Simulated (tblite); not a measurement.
# Geometry relaxation, with input and output: C3H8O3Si

C3H8O3Si, SMILES O[SiH]1OCCCO1, computed with GFN2-xTB geometry optimisation, gas phase (tblite 0.8.0).

It belongs to a series of runs on one base structure; here: H on Si replaced by OH.

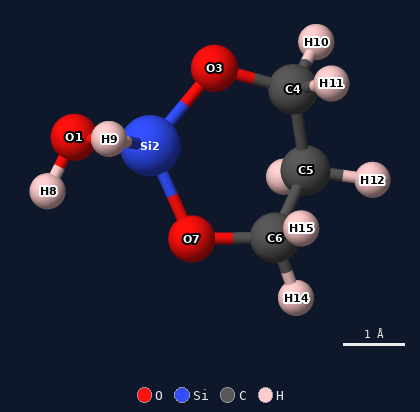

Figure 1. The starting structure (ball-and-stick view, seen at a tilt; atoms are numbered from 1 in the order of the input).

### Input
```
{"job": {"kind": "relax", "xc": "GFN2-xTB", "basis": "xTB"}, "charge": 0, "multiplicity": 1}
O      2.426600    -0.739400    -1.268100
Si     1.489200    -0.363200     0.133800
O      0.315500    -1.548100     0.343500
C     -0.995800    -1.104000     0.308400
C     -1.233000     0.195700    -0.363200
C     -0.449300     1.336500     0.246000
O      0.920900     1.231500     0.050800
H      2.922500     0.103700    -1.470900
H      2.455700    -0.414500     1.274800
H     -1.589000    -1.911800    -0.196200
H     -1.399600    -1.046200     1.358100
H     -2.312500     0.453000    -0.200800
H     -1.120600     0.162800    -1.461900
H     -0.793400     2.327200    -0.127700
H     -0.641800     1.324900     1.351300
```

The first line tells a small driver script what to run in tblite; the rest is the geometry in Å.

Run on 1 CPU thread, shared host.

Launched with:
```bash
OMP_NUM_THREADS=1 python <driver script> task.json out
```

### Output
```
step      E/eV     max force
  0    -668.25736    2.902
  1    -668.62329    1.601
  2    -668.75212    0.728
  3    -668.79705    0.549
  4    -668.83276    0.480
  5    -668.84976    0.419
  6    -668.86856    0.250
  7    -668.87406    0.160
  8    -668.87795    0.162
  9    -668.88109    0.172
 10    -668.88415    0.145
 11    -668.88674    0.132
 12    -668.88926    0.130
 13    -668.89166    0.126
 14    -668.89366    0.119
 15    -668.89510    0.104
 16    -668.89630    0.091
 17    -668.89747    0.082
 18    -668.89852    0.085
 19    -668.89944    0.108
 20    -668.90037    0.102
 21    -668.90135    0.086
 22    -668.90237    0.085
 23    -668.90344    0.116
 24    -668.90476    0.139
 25    -668.90652    0.131
 26    -668.90849    0.128
 27    -668.91025    0.115
 28    -668.91167    0.077
 29    -668.91294    0.098
 30    -668.91429    0.092
 31    -668.91572    0.102
 32    -668.91724    0.102
 33    -668.91903    0.109
 34    -668.92118    0.117
 35    -668.92330    0.117
 36    -668.92479    0.086
 37    -668.92543    0.079
 38    -668.92625    0.075
 39    -668.92675    0.057
 40    -668.92747    0.043
 41    -668.92773    0.044
 42    -668.92801    0.035
 43    -668.92821    0.032
 44    -668.92841    0.028
 45    -668.92853    0.029
 46    -668.92865    0.031
 47    -668.92881    0.037
 48    -668.92907    0.047
 49    -668.92933    0.040
 50    -668.92949    0.025
 51    -668.92957    0.019
 52    -668.92964    0.019
 53    -668.92973    0.026
 54    -668.92983    0.028
 55    -668.92992    0.019
 56    -668.92998    0.023
 57    -668.93005    0.025
 58    -668.93018    0.029
 59    -668.93037    0.033
 60    -668.93060    0.039
 61    -668.93086    0.046
 62    -668.93121    0.055
 63    -668.93178    0.096
 64    -668.93259    0.078
 65    -668.90693    1.445
 66    -668.93367    0.058
 67    -668.93433    0.054
 68    -668.93656    0.384
 69    -668.93799    0.088
 70    -668.94015    0.106
 71    -668.87232    2.351
 72    -668.94234    0.087
 73    -668.94361    0.070
 74    -668.89045    2.186
 75    -668.94519    0.086
 76    -668.94648    0.066
 77    -668.89918    2.085
 78    -668.94784    0.064
 79    -668.94899    0.079
 80    -668.90218    2.066
 81    -668.95026    0.088
 82    -668.95132    0.114
 83    -668.90609    2.017
 84    -668.95259    0.120
 85    -668.95359    0.142
 86    -668.93809    1.359
 87    -668.95518    0.150
 88    -668.95617    0.178
 89    -668.95569    0.652
 90    -668.95793    0.218
 91    -668.95849    0.229
 92    -668.95973    0.306
 93    -668.96045    0.193
 94    -668.96131    0.045
 95    -668.96148    0.044
 96    -668.96165    0.028
 97    -668.96186    0.036
 98    -668.96223    0.055
 99    -668.96264    0.039
100    -668.96306    0.113
101    -668.96277    0.198
102    -668.96390    0.059
103    -668.96440    0.064
104    -668.96522    0.030
105    -668.96537    0.030
106    -668.96586    0.080
107    -668.96602    0.052
108    -668.96630    0.023
109    -668.96637    0.017
110    -668.96644    0.023
111    -668.96647    0.018
112    -668.96650    0.016
113    -668.96653    0.014
114    -668.96656    0.014
115    -668.96660    0.017
116    -668.96666    0.015
117    -668.96669    0.016
118    -668.96673    0.014
119    -668.96676    0.019
120    -668.96680    0.024
121    -668.96685    0.023
122    -668.96690    0.015
123    -668.96693    0.009
```

### Trajectory as extended XYZ (Å, eV, eV/Å), 7 of the 124 frames kept, from step=0 to step=123
```
15
Properties=species:S:1:pos:R:3:forces:R:3 step=0 energy=-668.25736
O     2.4266   -0.7394   -1.2681   -0.6200   2.3540   1.5800
Si    1.4892   -0.3632    0.1338    1.3360  -0.6960  -0.7940
O     0.3155   -1.5481    0.3435    1.6350   1.7170  -0.3920
C    -0.9958   -1.1040    0.3084   -1.1620  -1.5170   0.6820
C    -1.2330    0.1957   -0.3632   -1.9000   1.3400  -0.7790
C    -0.4493    1.3365    0.2460   -0.4440   0.6170   0.9170
O     0.9209    1.2315    0.0508    0.5970  -1.8730  -0.2930
H     2.9225    0.1037   -1.4709   -0.6720  -1.6070   0.0140
H     2.4557   -0.4145    1.2748   -0.7260   0.0110  -0.4440
H    -1.5890   -1.9118   -0.1962    0.2970   0.4470   0.2220
H    -1.3996   -1.0462    1.3581    0.3990  -0.0170  -0.5070
H    -2.3125    0.4530   -0.2008    0.5490  -0.2090  -0.1380
H    -1.1206    0.1628   -1.4619    0.4240  -0.1350   0.4420
H    -0.7934    2.3272   -0.1277    0.2680  -0.5180  -0.0050
H    -0.6418    1.3249    1.3513    0.0190   0.0870  -0.5060
15
Properties=species:S:1:pos:R:3:forces:R:3 step=20 energy=-668.90037
O     2.4287   -0.6768   -1.1760    0.0170   0.0140   0.0170
Si    1.5391   -0.3413    0.1331   -0.0180  -0.0360  -0.0120
O     0.3570   -1.4504    0.2010   -0.0240  -0.0240  -0.0460
C    -0.9996   -1.1147    0.3065   -0.0200   0.0220  -0.0010
C    -1.3208    0.2301   -0.3381   -0.0160   0.0120   0.0200
C    -0.4786    1.3427    0.2807   -0.0220  -0.0120  -0.0200
O     0.8842    1.1540    0.0064   -0.0050  -0.0140   0.0020
H     2.9611    0.0003   -1.5821    0.0040   0.0120   0.0350
H     2.3150   -0.4431    1.3569    0.0200   0.0300   0.0240
H    -1.5677   -1.9137   -0.1870    0.0300   0.0290   0.0520
H    -1.2781   -1.0921    1.3703    0.0300  -0.0100  -0.0370
H    -2.3823    0.4505   -0.2182    0.0370  -0.0050  -0.0310
H    -1.0671    0.1697   -1.3999   -0.0850   0.0280   0.0480
H    -0.7579    2.3140   -0.1433    0.0260  -0.0200   0.0080
H    -0.6375    1.3789    1.3679    0.0270  -0.0260  -0.0580
15
Properties=species:S:1:pos:R:3:forces:R:3 step=41 energy=-668.92773
O     2.6183   -0.6750   -1.0464   -0.0140   0.0080   0.0060
Si    1.5207   -0.3699    0.0950    0.0050  -0.0010   0.0060
O     0.3310   -1.4686   -0.0481    0.0160  -0.0190   0.0150
C    -0.9849   -1.1128    0.2823    0.0100  -0.0090  -0.0220
C    -1.3748    0.2370   -0.3121   -0.0090   0.0040   0.0130
C    -0.4687    1.3352    0.2342    0.0350  -0.0010  -0.0080
O     0.8724    1.1178   -0.1146    0.0380   0.0120  -0.0180
H     3.0484    0.0509   -1.4879   -0.0250   0.0080   0.0100
H     2.1270   -0.4596    1.4176   -0.0020  -0.0030   0.0080
H    -1.6323   -1.9060   -0.1039   -0.0120  -0.0050  -0.0010
H    -1.0888   -1.0747    1.3755    0.0010  -0.0200  -0.0240
H    -2.4131    0.4600   -0.0714   -0.0270   0.0070   0.0020
H    -1.2540    0.1899   -1.3961   -0.0050   0.0020   0.0240
H    -0.7479    2.3118   -0.1738   -0.0100  -0.0090  -0.0070
H    -0.5577    1.3721    1.3278    0.0000   0.0250  -0.0030
15
Properties=species:S:1:pos:R:3:forces:R:3 step=62 energy=-668.93121
O     2.6756   -0.6527   -0.9856    0.0220   0.0130  -0.0030
Si    1.5287   -0.3790    0.1133   -0.0140  -0.0100   0.0220
O     0.3363   -1.4742   -0.0593   -0.0160   0.0170   0.0090
C    -0.9820   -1.1228    0.2705   -0.0070  -0.0080   0.0040
C    -1.3761    0.2382   -0.2954    0.0000   0.0020   0.0110
C    -0.4523    1.3375    0.2197    0.0010   0.0180  -0.0070
O     0.8864    1.1064   -0.1267   -0.0020   0.0030   0.0130
H     2.9840    0.0697   -1.5264   -0.0450  -0.0290   0.0130
H     2.1032   -0.4748    1.4499   -0.0080  -0.0050  -0.0180
H    -1.6340   -1.9001   -0.1393    0.0190  -0.0430  -0.0110
H    -1.0970   -1.1173    1.3628    0.0370   0.0150  -0.0100
H    -2.4031    0.4669   -0.0137   -0.0330   0.0000  -0.0050
H    -1.3029    0.1966   -1.3831    0.0270   0.0100  -0.0080
H    -0.7293    2.3005   -0.2202   -0.0080   0.0280   0.0090
H    -0.5419    1.4131    1.3116    0.0280  -0.0110  -0.0180
15
Properties=species:S:1:pos:R:3:forces:R:3 step=82 energy=-668.95132
O     2.7631   -0.5837   -0.8654    0.0380   0.0940  -0.0520
Si    1.5420   -0.3506    0.1544   -0.0010  -0.0140   0.0250
O     0.3579   -1.4455   -0.0852   -0.0110  -0.0070  -0.0040
C    -0.9635   -1.1170    0.2495   -0.0090  -0.0080  -0.0010
C    -1.3684    0.2450   -0.3072   -0.0010  -0.0030  -0.0030
C    -0.4653    1.3470    0.2417    0.0070   0.0030  -0.0180
O     0.8841    1.1292   -0.0745    0.0030  -0.0160   0.0080
H     2.7979   -0.0991   -1.6875   -0.0170  -0.0640   0.0120
H     2.1116   -0.4985    1.4815    0.0010   0.0100   0.0290
H    -1.5994   -1.9062   -0.1630   -0.0250  -0.0010  -0.0020
H    -1.0717   -1.1138    1.3419   -0.0060  -0.0080  -0.0010
H    -2.4059    0.4559   -0.0493    0.0000   0.0070   0.0180
H    -1.2704    0.2212   -1.3939    0.0220  -0.0070  -0.0050
H    -0.7386    2.3120   -0.1969   -0.0090   0.0250   0.0200
H    -0.5780    1.4120    1.3320    0.0080  -0.0120  -0.0260
15
Properties=species:S:1:pos:R:3:forces:R:3 step=102 energy=-668.96390
O     2.7811   -0.4901   -0.8449    0.0030   0.0010   0.0430
Si    1.5567   -0.3035    0.1800    0.0040  -0.0010   0.0130
O     0.3874   -1.4120   -0.0887    0.0040  -0.0130   0.0060
C    -0.9448   -1.1092    0.2284    0.0070  -0.0010  -0.0060
C    -1.3485    0.2532   -0.3273   -0.0110   0.0000  -0.0070
C    -0.4880    1.3544    0.2859   -0.0070   0.0120  -0.0200
O     0.8731    1.1703    0.0051   -0.0070  -0.0080   0.0040
H     2.6497   -0.3697   -1.7817    0.0170  -0.0060  -0.0560
H     2.1546   -0.4713    1.4895    0.0180   0.0050   0.0210
H    -1.5610   -1.9068   -0.1991   -0.0190   0.0240  -0.0080
H    -1.0704   -1.1147    1.3190   -0.0110  -0.0110  -0.0110
H    -2.4001    0.4538   -0.1256   -0.0100  -0.0360   0.0370
H    -1.1877    0.2469   -1.4071   -0.0040   0.0000  -0.0010
H    -0.7686    2.3273   -0.1289    0.0010   0.0390   0.0130
H    -0.6379    1.3794    1.3736    0.0150  -0.0020  -0.0270
15
Properties=species:S:1:pos:R:3:forces:R:3 step=123 energy=-668.96693
O     2.8005   -0.4871   -0.8241   -0.0060  -0.0030   0.0020
Si    1.5591   -0.2912    0.1778   -0.0030   0.0060   0.0000
O     0.3950   -1.4045   -0.0975    0.0040   0.0040   0.0010
C    -0.9411   -1.1113    0.2121    0.0040  -0.0020   0.0010
C    -1.3609    0.2584   -0.3156    0.0080  -0.0020   0.0010
C    -0.4892    1.3598    0.2823    0.0050   0.0000   0.0000
O     0.8671    1.1755   -0.0229    0.0020   0.0050   0.0010
H     2.6837   -0.4379   -1.7702   -0.0010   0.0000   0.0020
H     2.1473   -0.4375    1.4962   -0.0060   0.0020  -0.0070
H    -1.5518   -1.8999   -0.2392   -0.0090   0.0010  -0.0020
H    -1.0772   -1.1439    1.3006    0.0010  -0.0020   0.0020
H    -2.4071    0.4428   -0.0723    0.0030  -0.0020   0.0010
H    -1.2366    0.2676   -1.3999   -0.0030  -0.0040  -0.0050
H    -0.7770    2.3361   -0.1214    0.0020   0.0000   0.0030
H    -0.6162    1.3812    1.3723   -0.0010  -0.0020  -0.0010
```

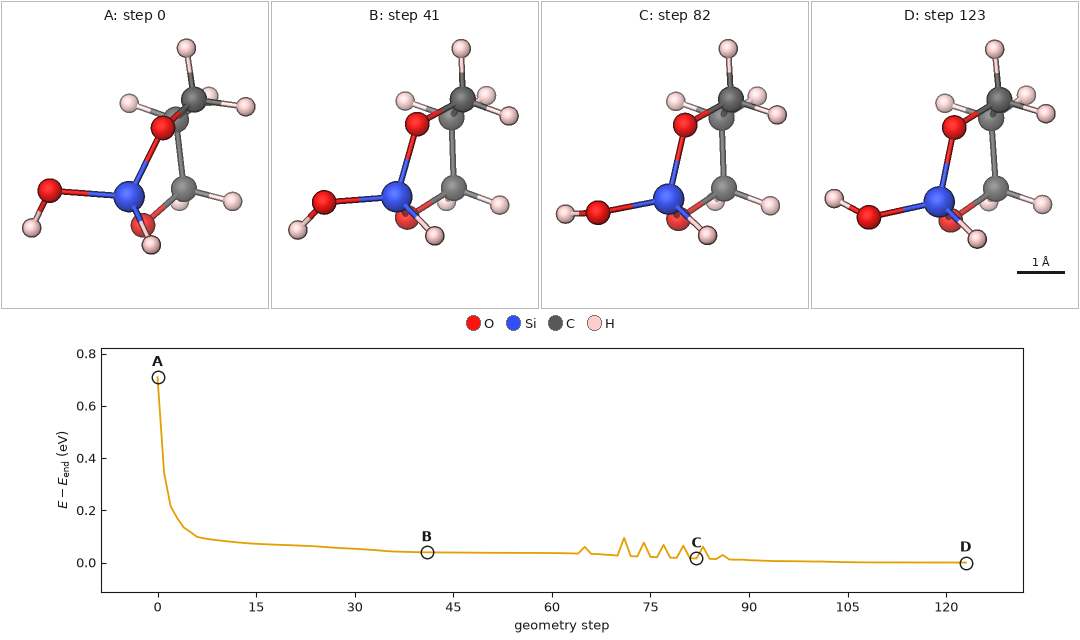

Figure 2. Frames of the relaxation (ball-and-stick view, seen at a tilt) above the curves, on which the letters mark them (steps are counted from 0).

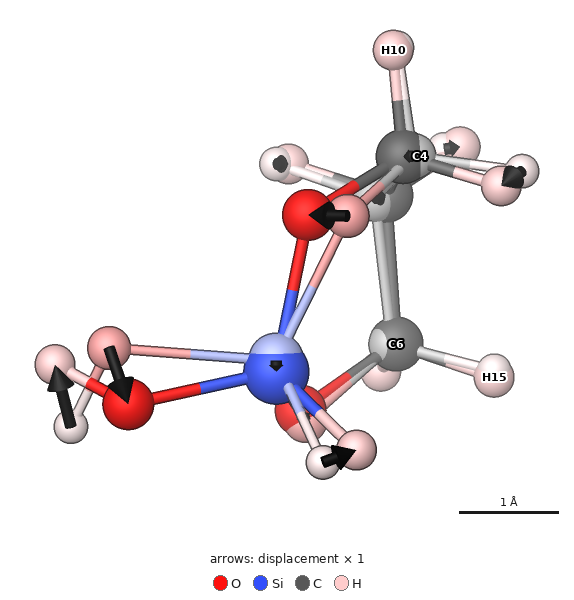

Figure 3. Start (faint) and end (solid) with the displacements as black arrows, at true length (ball-and-stick view, seen at a tilt). The two geometries are laid on each other by the best rigid fit. The atom that moves furthest after the best rigid fit is H8 (0.68 Å). Largest moves by element: H 0.68 Å, O 0.63 Å, C 0.15 Å, Si 0.11 Å. Distances before and after: O1–Si2 1.728 → 1.607 Å, Si2–O7 1.695 → 1.634 Å, Si2–O3 1.681 → 1.634 Å, Si2–H9 1.496 → 1.451 Å. Among the angles that change: Si2–O1–H8 104.5° → 121.1°, O3–Si2–O7 115.8° → 106.8°, Si2–O7–C6 113.3° → 120.1°. Over 123 geometry steps the energy falls by 0.710 eV. The largest force component goes from 2.4 to 0.009 eV/Å. (Atoms are counted from 1 in the order of the input.)

### Key numbers

| quantity | value |
| --- | --- |
| outcome | converged |
| total energy | −668.9669 eV |
| wall time | 1.2 s |
| peak memory | 0.18 GiB |

Hardware: one thread of Arm Neoverse N1. The machine was shared with other jobs.
